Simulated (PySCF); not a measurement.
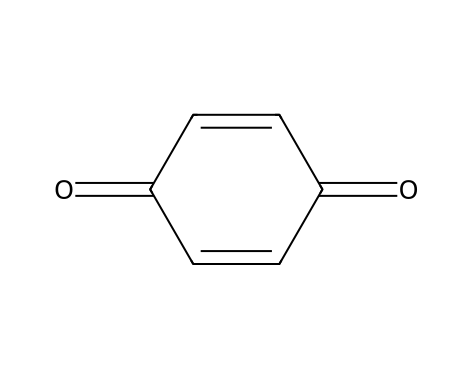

The picture comes from a calculation with PySCF.

Transcribe the drawing into SMILES.

Answer. O=C1C=CC(=O)C=C1

Give the formula, hydrogens included.

Answer. C6H4O2.

An optimisation with PBE0-D3(BJ)/def2-SVP gave a structure of which point group?

Answer. D2h.

The PBE0-D3(BJ)/def2-SVP geometry optimisation behind this (12 atoms in its input) took 25 s of wall time on one thread (processor not recorded).
